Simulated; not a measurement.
# GeH₄: molecular dynamics (part 1 of 5)

The run: molecular dynamics of GeH₄. Method and program: RKS PBE0/def2-TZVP.

It belongs to a series of runs on one base structure; here: dynamics from the highest image of the converged band. Figures and captions count atoms from 1; the log counts them from 0 in places.

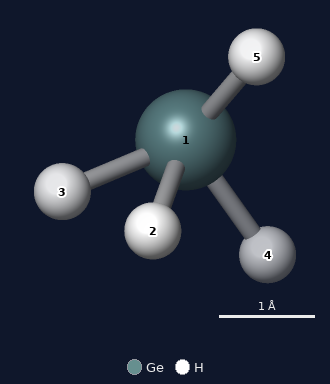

Figure 1. The input geometry (ball-and-stick view, seen at a tilt; atoms are numbered from 1 in the order of the input). Sticks mark near contacts.

### Results in brief

```csv
quantity,value
outcome,finished
mean temperature over the second half,2616 K
trajectory,"200 steps, 100 fs"
ensemble,nve
temperature in the input,300.0 K
time step,0.5 fs
potential energy (last step),−56574.9561 eV
mean-field energy (last step),−56574.9561 eV
largest force (length of the vector) (last step),2.292 eV/Å
hardware,"1 thread of Arm Neoverse V2, 24 GiB of memory available, shared host"
wall time,3.4 min
peak memory,0.12 GiB
```

### Remarks

So short a trajectory is not equilibrated.

### Input file
```yaml
crystal:
  periodic: [false, false, false]
  atoms:
    - { symbol: Ge, position_ang: [0.250142, 0.0, -0.468891] }
    - { symbol: H, position_ang: [0.591006, 0.0, 1.203393] }
    - { symbol: H, position_ang: [1.546899, 0.0, 0.413001] }
    - { symbol: H, position_ang: [-0.556073, 1.264517, -0.122402] }
    - { symbol: H, position_ang: [-0.556073, -1.264517, -0.122402] }
basis:
  gaussian: { orbitals: def2-TZVP }
hamiltonian:
  xc: pbe0
md:
  timestep: 0.5
  n_steps: 200
  ensemble: nve
  temperature: 300.0
  initial_velocities: maxwell_boltzmann
  seed: 10579
```

Launch command:
```bash
dft run input.yaml --threads 1 --pin off --max-ram 2048MiB --backend cpu --events-out ev --progress --plain --runs-dir out
```

### The program's output
```
Engine: dft, aarch64-unknown-linux-gnu
Functional definition: PBE0
  parameter a = 0.25
  parameter kappa = 0.804
  parameter beta = 0.06672455060314922
  exchange = (1 - a)*pbe_x(kappa = kappa, mu = beta*pi^2/3) + a*exact_x
  correlation = pbe_c(beta = beta)
577 factors; their error is unknown
mean field evaluation 1: about -56572.8227 eV, gradient 1.5e1 eV
mean field evaluation 2: about -56572.9082 eV, gradient 1.4e1 eV
mean field evaluation 4: about -56573.1808 eV, gradient 3.5e-1 eV
mean field evaluation 8: about -56573.4564 eV, gradient 6.7e-3 eV
mean field -56573.45638847 eV, -2079.0361754102 hartree, gradient 2.8e-5 eV, S^2 0.000000; 0 other end points of the search recorded, 0 dependent functions left out
the calculation of the forces begins
reference -56573.45641081 eV, -2079.0361762313 hartree; 18, 18 occupied and 54, 54 virtual orbitals, 577 factors
md step     0: t =     0.00 fs  T =   300.0 K  F+E_penalty+E_count = -56573.45638847 eV  E_kin = 0.116334 eV  conserved = -56573.34005447 eV  (23 SCF iters)
these checks for a lower state are left out or cut short: starts, cluster_reference, orbital_swaps, neighbouring_geometries, increment
577 factors; their error is unknown
mean field evaluation 16: about -56573.1789 eV, gradient 1.7e-3 eV
mean field -56573.45454948 eV, -2079.0361078285 hartree, gradient 1.8e-5 eV, S^2 0.000000; 0 other end points of the search recorded, 0 dependent functions left out
the calculation of the forces begins
reference -56573.45457177 eV, -2079.0361086477 hartree; 18, 18 occupied and 54, 54 virtual orbitals, 577 factors
md step     1: t =     0.50 fs  T =   295.3 K  F+E_penalty+E_count = -56573.45454948 eV  E_kin = 0.114504 eV  conserved = -56573.34004542 eV  (27 SCF iters)
[... from here on the SCF iterations and repeated set-up lines of each step are left out, up to the last step ...]
md step     2: t =     1.00 fs  T =   281.4 K  F+E_penalty+E_count = -56573.44910346 eV  E_kin = 0.109113 eV  conserved = -56573.33999079 eV  (27 SCF iters)
md step     3: t =     1.50 fs  T =   260.7 K  F+E_penalty+E_count = -56573.44097163 eV  E_kin = 0.101076 eV  conserved = -56573.33989600 eV  (27 SCF iters)
md step     4: t =     2.00 fs  T =   237.1 K  F+E_penalty+E_count = -56573.43170100 eV  E_kin = 0.091926 eV  conserved = -56573.33977501 eV  (26 SCF iters)
md step     5: t =     2.50 fs  T =   215.6 K  F+E_penalty+E_count = -56573.42323944 eV  E_kin = 0.083590 eV  conserved = -56573.33964894 eV  (26 SCF iters)
md step     6: t =     3.00 fs  T =   201.3 K  F+E_penalty+E_count = -56573.41760305 eV  E_kin = 0.078061 eV  conserved = -56573.33954192 eV  (26 SCF iters)
md step     7: t =     3.50 fs  T =   198.6 K  F+E_penalty+E_count = -56573.41650162 eV  E_kin = 0.077027 eV  conserved = -56573.33947473 eV  (26 SCF iters)
md step     8: t =     4.00 fs  T =   210.3 K  F+E_penalty+E_count = -56573.42101667 eV  E_kin = 0.081558 eV  conserved = -56573.33945897 eV  (26 SCF iters)
md step     9: t =     4.50 fs  T =   237.1 K  F+E_penalty+E_count = -56573.43142321 eV  E_kin = 0.091930 eV  conserved = -56573.33949348 eV  (26 SCF iters)
md step    10: t =     5.00 fs  T =   277.6 K  F+E_penalty+E_count = -56573.44720716 eV  E_kin = 0.107642 eV  conserved = -56573.33956511 eV  (26 SCF iters)
md step    11: t =     5.50 fs  T =   329.1 K  F+E_penalty+E_count = -56573.46726757 eV  E_kin = 0.127614 eV  conserved = -56573.33965325 eV  (26 SCF iters)
md step    12: t =     6.00 fs  T =   388.1 K  F+E_penalty+E_count = -56573.49023597 eV  E_kin = 0.150500 eV  conserved = -56573.33973605 eV  (26 SCF iters)
md step    13: t =     6.50 fs  T =   451.3 K  F+E_penalty+E_count = -56573.51481922 eV  E_kin = 0.175023 eV  conserved = -56573.33979576 eV  (26 SCF iters)
md step    14: t =     7.00 fs  T =   516.4 K  F+E_penalty+E_count = -56573.54008293 eV  E_kin = 0.200261 eV  conserved = -56573.33982171 eV  (24 SCF iters)
md step    15: t =     7.50 fs  T =   582.3 K  F+E_penalty+E_count = -56573.56562727 eV  E_kin = 0.225816 eV  conserved = -56573.33981086 eV  (24 SCF iters)
md step    16: t =     8.00 fs  T =   649.5 K  F+E_penalty+E_count = -56573.59164516 eV  E_kin = 0.251879 eV  conserved = -56573.33976643 eV  (24 SCF iters)
md step    17: t =     8.50 fs  T =   720.0 K  F+E_penalty+E_count = -56573.61888010 eV  E_kin = 0.279184 eV  conserved = -56573.33969599 eV  (23 SCF iters)
md step    18: t =     9.00 fs  T =   796.6 K  F+E_penalty+E_count = -56573.64851096 eV  E_kin = 0.308901 eV  conserved = -56573.33960989 eV  (24 SCF iters)
md step    19: t =     9.50 fs  T =   883.2 K  F+E_penalty+E_count = -56573.68198962 eV  E_kin = 0.342470 eV  conserved = -56573.33952002 eV  (24 SCF iters)
md step    20: t =    10.00 fs  T =   983.6 K  F+E_penalty+E_count = -56573.72085166 eV  E_kin = 0.381413 eV  conserved = -56573.33943894 eV  (24 SCF iters)
md step    21: t =    10.50 fs  T =  1101.5 K  F+E_penalty+E_count = -56573.76651659 eV  E_kin = 0.427138 eV  conserved = -56573.33937892 eV  (24 SCF iters)
md step    22: t =    11.00 fs  T =  1239.7 K  F+E_penalty+E_count = -56573.82009504 eV  E_kin = 0.480744 eV  conserved = -56573.33935064 eV  (24 SCF iters)
md step    23: t =    11.50 fs  T =  1399.9 K  F+E_penalty+E_count = -56573.88222467 eV  E_kin = 0.542863 eV  conserved = -56573.33936152 eV  (24 SCF iters)
md step    24: t =    12.00 fs  T =  1582.2 K  F+E_penalty+E_count = -56573.95295995 eV  E_kin = 0.613546 eV  conserved = -56573.33941410 eV  (24 SCF iters)
md step    25: t =    12.50 fs  T =  1785.1 K  F+E_penalty+E_count = -56574.03174008 eV  E_kin = 0.692235 eV  conserved = -56573.33950494 eV  (24 SCF iters)
md step    26: t =    13.00 fs  T =  2005.8 K  F+E_penalty+E_count = -56574.11744861 eV  E_kin = 0.777824 eV  conserved = -56573.33962483 eV  (24 SCF iters)
md step    27: t =    13.50 fs  T =  2240.4 K  F+E_penalty+E_count = -56574.20855951 eV  E_kin = 0.868799 eV  conserved = -56573.33976043 eV  (23 SCF iters)
md step    28: t =    14.00 fs  T =  2484.5 K  F+E_penalty+E_count = -56574.30334419 eV  E_kin = 0.963447 eV  conserved = -56573.33989671 eV  (24 SCF iters)
md step    29: t =    14.50 fs  T =  2733.7 K  F+E_penalty+E_count = -56574.40010258 eV  E_kin = 1.060083 eV  conserved = -56573.34001952 eV  (24 SCF iters)
md step    30: t =    15.00 fs  T =  2984.3 K  F+E_penalty+E_count = -56574.49737722 eV  E_kin = 1.157259 eV  conserved = -56573.34011819 eV  (23 SCF iters)
md step    31: t =    15.50 fs  T =  3233.6 K  F+E_penalty+E_count = -56574.59411060 eV  E_kin = 1.253922 eV  conserved = -56573.34018810 eV  (24 SCF iters)
md step    32: t =    16.00 fs  T =  3480.0 K  F+E_penalty+E_count = -56574.68970940 eV  E_kin = 1.349477 eV  conserved = -56573.34023245 eV  (22 SCF iters)
md step    33: t =    16.50 fs  T =  3723.0 K  F+E_penalty+E_count = -56574.78398787 eV  E_kin = 1.443724 eV  conserved = -56573.34026366 eV  (22 SCF iters)
md step    34: t =    17.00 fs  T =  3962.7 K  F+E_penalty+E_count = -56574.87697311 eV  E_kin = 1.536670 eV  conserved = -56573.34030300 eV  (22 SCF iters)
md step    35: t =    17.50 fs  T =  4198.8 K  F+E_penalty+E_count = -56574.96858383 eV  E_kin = 1.628207 eV  conserved = -56573.34037659 eV  (22 SCF iters)
md step    36: t =    18.00 fs  T =  4429.7 K  F+E_penalty+E_count = -56575.05824211 eV  E_kin = 1.717734 eV  conserved = -56573.34050852 eV  (21 SCF iters)
md step    37: t =    18.50 fs  T =  4651.6 K  F+E_penalty+E_count = -56575.14452160 eV  E_kin = 1.803809 eV  conserved = -56573.34071226 eV  (21 SCF iters)
md step    38: t =    19.00 fs  T =  4858.4 K  F+E_penalty+E_count = -56575.22495801 eV  E_kin = 1.883975 eV  conserved = -56573.34098284 eV  (21 SCF iters)
md step    39: t =    19.50 fs  T =  5041.1 K  F+E_penalty+E_count = -56575.29612824 eV  E_kin = 1.954834 eV  conserved = -56573.34129472 eV  (21 SCF iters)
md step    40: t =    20.00 fs  T =  5189.6 K  F+E_penalty+E_count = -56575.35402516 eV  E_kin = 2.012418 eV  conserved = -56573.34160681 eV  (21 SCF iters)
md step    41: t =    20.50 fs  T =  5293.7 K  F+E_penalty+E_count = -56575.39465003 eV  E_kin = 2.052776 eV  conserved = -56573.34187424 eV  (21 SCF iters)
md step    42: t =    21.00 fs  T =  5344.8 K  F+E_penalty+E_count = -56575.41465283 eV  E_kin = 2.072591 eV  conserved = -56573.34206177 eV  (22 SCF iters)
md step    43: t =    21.50 fs  T =  5337.3 K  F+E_penalty+E_count = -56575.41183705 eV  E_kin = 2.069687 eV  conserved = -56573.34215042 eV  (22 SCF iters)
md step    44: t =    22.00 fs  T =  5269.2 K  F+E_penalty+E_count = -56575.38542090 eV  E_kin = 2.043281 eV  conserved = -56573.34214022 eV  (22 SCF iters)
md step    45: t =    22.50 fs  T =  5142.0 K  F+E_penalty+E_count = -56575.33602152 eV  E_kin = 1.993974 eV  conserved = -56573.34204755 eV  (22 SCF iters)
md step    46: t =    23.00 fs  T =  4960.3 K  F+E_penalty+E_count = -56575.26540810 eV  E_kin = 1.923511 eV  conserved = -56573.34189694 eV  (22 SCF iters)
md step    47: t =    23.50 fs  T =  4730.6 K  F+E_penalty+E_count = -56575.17613587 eV  E_kin = 1.834422 eV  conserved = -56573.34171395 eV  (22 SCF iters)
md step    48: t =    24.00 fs  T =  4460.4 K  F+E_penalty+E_count = -56575.07117266 eV  E_kin = 1.729654 eV  conserved = -56573.34151870 eV  (22 SCF iters)
md step    49: t =    24.50 fs  T =  4157.7 K  F+E_penalty+E_count = -56574.95360803 eV  E_kin = 1.612285 eV  conserved = -56573.34132331 eV  (22 SCF iters)
md step    50: t =    25.00 fs  T =  3830.4 K  F+E_penalty+E_count = -56574.82648764 eV  E_kin = 1.485356 eV  conserved = -56573.34113142 eV  (22 SCF iters)
md step    51: t =    25.50 fs  T =  3486.1 K  F+E_penalty+E_count = -56574.69277349 eV  E_kin = 1.351833 eV  conserved = -56573.34094071 eV  (22 SCF iters)
md step    52: t =    26.00 fs  T =  3132.3 K  F+E_penalty+E_count = -56574.55539407 eV  E_kin = 1.214648 eV  conserved = -56573.34074630 eV  (22 SCF iters)
md step    53: t =    26.50 fs  T =  2776.8 K  F+E_penalty+E_count = -56574.41733328 eV  E_kin = 1.076789 eV  conserved = -56573.34054387 eV  (22 SCF iters)
md step    54: t =    27.00 fs  T =  2427.6 K  F+E_penalty+E_count = -56574.28170818 eV  E_kin = 0.941376 eV  conserved = -56573.34033234 eV  (23 SCF iters)
md step    55: t =    27.50 fs  T =  2093.1 K  F+E_penalty+E_count = -56574.15179354 eV  E_kin = 0.811678 eV  conserved = -56573.34011569 eV  (23 SCF iters)
md step    56: t =    28.00 fs  T =  1782.1 K  F+E_penalty+E_count = -56574.03096765 eV  E_kin = 0.691065 eV  conserved = -56573.33990267 eV  (23 SCF iters)
md step    57: t =    28.50 fs  T =  1503.1 K  F+E_penalty+E_count = -56573.92257674 eV  E_kin = 0.582870 eV  conserved = -56573.33970685 eV  (23 SCF iters)
md step    58: t =    29.00 fs  T =  1264.1 K  F+E_penalty+E_count = -56573.82972544 eV  E_kin = 0.490181 eV  conserved = -56573.33954458 eV  (23 SCF iters)
md step    59: t =    29.50 fs  T =  1071.7 K  F+E_penalty+E_count = -56573.75502272 eV  E_kin = 0.415590 eV  conserved = -56573.33943226 eV  (22 SCF iters)
md step    60: t =    30.00 fs  T =   930.8 K  F+E_penalty+E_count = -56573.70032913 eV  E_kin = 0.360947 eV  conserved = -56573.33938259 eV  (23 SCF iters)
md step    61: t =    30.50 fs  T =   843.7 K  F+E_penalty+E_count = -56573.66656273 eV  E_kin = 0.327162 eV  conserved = -56573.33940098 eV  (23 SCF iters)
md step    62: t =    31.00 fs  T =   810.1 K  F+E_penalty+E_count = -56573.65362500 eV  E_kin = 0.314143 eV  conserved = -56573.33948159 eV  (23 SCF iters)
md step    63: t =    31.50 fs  T =   827.5 K  F+E_penalty+E_count = -56573.66050298 eV  E_kin = 0.320898 eV  conserved = -56573.33960514 eV  (22 SCF iters)
md step    64: t =    32.00 fs  T =   891.8 K  F+E_penalty+E_count = -56573.68557744 eV  E_kin = 0.345838 eV  conserved = -56573.33973948 eV  (22 SCF iters)
md step    65: t =    32.50 fs  T =   998.7 K  F+E_penalty+E_count = -56573.72711555 eV  E_kin = 0.387270 eV  conserved = -56573.33984579 eV  (23 SCF iters)
md step    66: t =    33.00 fs  T =  1144.9 K  F+E_penalty+E_count = -56573.78384273 eV  E_kin = 0.443951 eV  conserved = -56573.33989134 eV  (23 SCF iters)
md step    67: t =    33.50 fs  T =  1329.4 K  F+E_penalty+E_count = -56573.85539817 eV  E_kin = 0.515532 eV  conserved = -56573.33986572 eV  (22 SCF iters)
md step    68: t =    34.00 fs  T =  1554.1 K  F+E_penalty+E_count = -56573.94243087 eV  E_kin = 0.602635 eV  conserved = -56573.33979579 eV  (22 SCF iters)
md step    69: t =    34.50 fs  T =  1821.6 K  F+E_penalty+E_count = -56574.04613815 eV  E_kin = 0.706391 eV  conserved = -56573.33974699 eV  (22 SCF iters)
md step    70: t =    35.00 fs  T =  2133.8 K  F+E_penalty+E_count = -56574.16725505 eV  E_kin = 0.827452 eV  conserved = -56573.33980327 eV  (22 SCF iters)
md step    71: t =    35.50 fs  T =  2487.9 K  F+E_penalty+E_count = -56574.30480784 eV  E_kin = 0.964777 eV  conserved = -56573.34003133 eV  (22 SCF iters)
md step    72: t =    36.00 fs  T =  2874.6 K  F+E_penalty+E_count = -56574.45516302 eV  E_kin = 1.114718 eV  conserved = -56573.34044542 eV  (22 SCF iters)
md step    73: t =    36.50 fs  T =  3277.3 K  F+E_penalty+E_count = -56574.61186993 eV  E_kin = 1.270875 eV  conserved = -56573.34099531 eV  (23 SCF iters)
md step    74: t =    37.00 fs  T =  3674.4 K  F+E_penalty+E_count = -56574.76645403 eV  E_kin = 1.424869 eV  conserved = -56573.34158516 eV  (22 SCF iters)
md step    75: t =    37.50 fs  T =  4042.9 K  F+E_penalty+E_count = -56574.90987201 eV  E_kin = 1.567761 eV  conserved = -56573.34211142 eV  (22 SCF iters)
md step    76: t =    38.00 fs  T =  4362.2 K  F+E_penalty+E_count = -56575.03407738 eV  E_kin = 1.691582 eV  conserved = -56573.34249548 eV  (22 SCF iters)
md step    77: t =    38.50 fs  T =  4617.3 K  F+E_penalty+E_count = -56575.13320425 eV  E_kin = 1.790503 eV  conserved = -56573.34270112 eV  (22 SCF iters)
md step    78: t =    39.00 fs  T =  4800.1 K  F+E_penalty+E_count = -56575.20411691 eV  E_kin = 1.861384 eV  conserved = -56573.34273300 eV  (21 SCF iters)
md step    79: t =    39.50 fs  T =  4909.3 K  F+E_penalty+E_count = -56575.24635285 eV  E_kin = 1.903732 eV  conserved = -56573.34262058 eV  (22 SCF iters)
md step    80: t =    40.00 fs  T =  4949.4 K  F+E_penalty+E_count = -56575.26167545 eV  E_kin = 1.919271 eV  conserved = -56573.34240432 eV  (22 SCF iters)
md step    81: t =    40.50 fs  T =  4928.9 K  F+E_penalty+E_count = -56575.25345187 eV  E_kin = 1.911326 eV  conserved = -56573.34212554 eV  (22 SCF iters)
md step    82: t =    41.00 fs  T =  4858.9 K  F+E_penalty+E_count = -56575.22601180 eV  E_kin = 1.884192 eV  conserved = -56573.34182002 eV  (22 SCF iters)
md step    83: t =    41.50 fs  T =  4751.6 K  F+E_penalty+E_count = -56575.18408368 eV  E_kin = 1.842568 eV  conserved = -56573.34151590 eV  (22 SCF iters)
md step    84: t =    42.00 fs  T =  4618.9 K  F+E_penalty+E_count = -56575.13234599 eV  E_kin = 1.791113 eV  conserved = -56573.34123326 eV  (22 SCF iters)
md step    85: t =    42.50 fs  T =  4471.9 K  F+E_penalty+E_count = -56575.07509743 eV  E_kin = 1.734112 eV  conserved = -56573.34098571 eV  (22 SCF iters)
md step    86: t =    43.00 fs  T =  4320.1 K  F+E_penalty+E_count = -56575.01603072 eV  E_kin = 1.675249 eV  conserved = -56573.34078152 eV  (22 SCF iters)
md step    87: t =    43.50 fs  T =  4171.1 K  F+E_penalty+E_count = -56574.95809279 eV  E_kin = 1.617469 eV  conserved = -56573.34062416 eV  (22 SCF iters)
md step    88: t =    44.00 fs  T =  4030.4 K  F+E_penalty+E_count = -56574.90341505 eV  E_kin = 1.562900 eV  conserved = -56573.34051486 eV  (22 SCF iters)
md step    89: t =    44.50 fs  T =  3901.3 K  F+E_penalty+E_count = -56574.85328689 eV  E_kin = 1.512833 eV  conserved = -56573.34045384 eV  (21 SCF iters)
md step    90: t =    45.00 fs  T =  3784.9 K  F+E_penalty+E_count = -56574.80815407 eV  E_kin = 1.467713 eV  conserved = -56573.34044112 eV  (21 SCF iters)
md step    91: t =    45.50 fs  T =  3680.3 K  F+E_penalty+E_count = -56574.76763085 eV  E_kin = 1.427154 eV  conserved = -56573.34047644 eV  (21 SCF iters)
md step    92: t =    46.00 fs  T =  3584.4 K  F+E_penalty+E_count = -56574.73052417 eV  E_kin = 1.389965 eV  conserved = -56573.34055897 eV  (22 SCF iters)
md step    93: t =    46.50 fs  T =  3492.2 K  F+E_penalty+E_count = -56574.69487623 eV  E_kin = 1.354190 eV  conserved = -56573.34068612 eV  (22 SCF iters)
md step    94: t =    47.00 fs  T =  3396.7 K  F+E_penalty+E_count = -56574.65804301 eV  E_kin = 1.317192 eV  conserved = -56573.34085136 eV  (22 SCF iters)
md step    95: t =    47.50 fs  T =  3290.0 K  F+E_penalty+E_count = -56574.61683727 eV  E_kin = 1.275796 eV  conserved = -56573.34104133 eV  (23 SCF iters)
md step    96: t =    48.00 fs  T =  3163.0 K  F+E_penalty+E_count = -56574.56777733 eV  E_kin = 1.226546 eV  conserved = -56573.34123125 eV  (23 SCF iters)
md step    97: t =    48.50 fs  T =  3007.2 K  F+E_penalty+E_count = -56574.50750163 eV  E_kin = 1.166120 eV  conserved = -56573.34138122 eV  (24 SCF iters)
md step    98: t =    49.00 fs  T =  2815.9 K  F+E_penalty+E_count = -56574.43340244 eV  E_kin = 1.091967 eV  conserved = -56573.34143530 eV  (23 SCF iters)
md step    99: t =    49.50 fs  T =  2586.9 K  F+E_penalty+E_count = -56574.34447768 eV  E_kin = 1.003148 eV  conserved = -56573.34133013 eV  (23 SCF iters)
md step   100: t =    50.00 fs  T =  2324.1 K  F+E_penalty+E_count = -56574.24226507 eV  E_kin = 0.901249 eV  conserved = -56573.34101630 eV  (23 SCF iters)
md step   101: t =    50.50 fs  T =  2039.9 K  F+E_penalty+E_count = -56574.13153204 eV  E_kin = 0.791041 eV  conserved = -56573.34049121 eV  (24 SCF iters)
md step   102: t =    51.00 fs  T =  1754.6 K  F+E_penalty+E_count = -56574.02023329 eV  E_kin = 0.680402 eV  conserved = -56573.33983172 eV  (24 SCF iters)
md step   103: t =    51.50 fs  T =  1493.3 K  F+E_penalty+E_count = -56573.91828422 eV  E_kin = 0.579087 eV  conserved = -56573.33919751 eV  (24 SCF iters)
md step   104: t =    52.00 fs  T =  1280.0 K  F+E_penalty+E_count = -56573.83513864 eV  E_kin = 0.496357 eV  conserved = -56573.33878203 eV  (22 SCF iters)
md step   105: t =    52.50 fs  T =  1130.0 K  F+E_penalty+E_count = -56573.77690158 eV  E_kin = 0.438176 eV  conserved = -56573.33872579 eV  (21 SCF iters)
md step   106: t =    53.00 fs  T =  1044.9 K  F+E_penalty+E_count = -56573.74423840 eV  E_kin = 0.405197 eV  conserved = -56573.33904184 eV  (24 SCF iters)
md step   107: t =    53.50 fs  T =  1012.3 K  F+E_penalty+E_count = -56573.73215333 eV  E_kin = 0.392546 eV  conserved = -56573.33960723 eV  (24 SCF iters)
md step   108: t =    54.00 fs  T =  1009.7 K  F+E_penalty+E_count = -56573.73177669 eV  E_kin = 0.391550 eV  conserved = -56573.34022671 eV  (24 SCF iters)
md step   109: t =    54.50 fs  T =  1012.3 K  F+E_penalty+E_count = -56573.73325901 eV  E_kin = 0.392536 eV  conserved = -56573.34072269 eV  (24 SCF iters)
md step   110: t =    55.00 fs  T =   999.2 K  F+E_penalty+E_count = -56573.72847116 eV  E_kin = 0.387476 eV  conserved = -56573.34099531 eV  (23 SCF iters)
md step   111: t =    55.50 fs  T =   958.2 K  F+E_penalty+E_count = -56573.71260186 eV  E_kin = 0.371570 eV  conserved = -56573.34103143 eV  (24 SCF iters)
md step   112: t =    56.00 fs  T =   886.0 K  F+E_penalty+E_count = -56573.68446939 eV  E_kin = 0.343592 eV  conserved = -56573.34087780 eV  (24 SCF iters)
md step   113: t =    56.50 fs  T =   787.3 K  F+E_penalty+E_count = -56573.64590155 eV  E_kin = 0.305296 eV  conserved = -56573.34060559 eV  (24 SCF iters)
```
